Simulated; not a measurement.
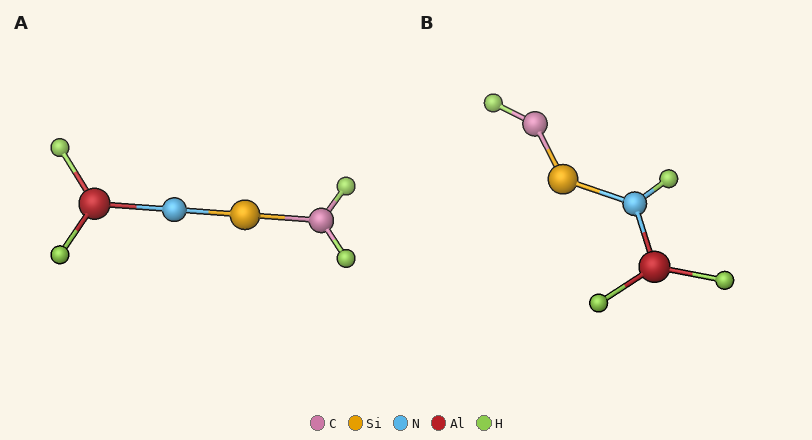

2 stationary structures of one formula. Geometries: PBE0-D4/def2-TZVP. Electronic energies: ωB97M-V/def2-TZVPP, without zero-point energy. No frequency run is at hand to confirm each as a minimum. Each is one conformer, not always the lowest.

### Which is lowest in energy, and by how much?

A is lowest; B lies 116.1 kJ/mol above it (Cs).

Of two timed runs behind this (wB97M-V/def2-TZVPP; inputs of 8 atoms), the shorter took 11 s of wall time and the longer 13 s, on 2 threads of Arm Neoverse V1. The hosts were shared, so the times are rough. The program was a development build.
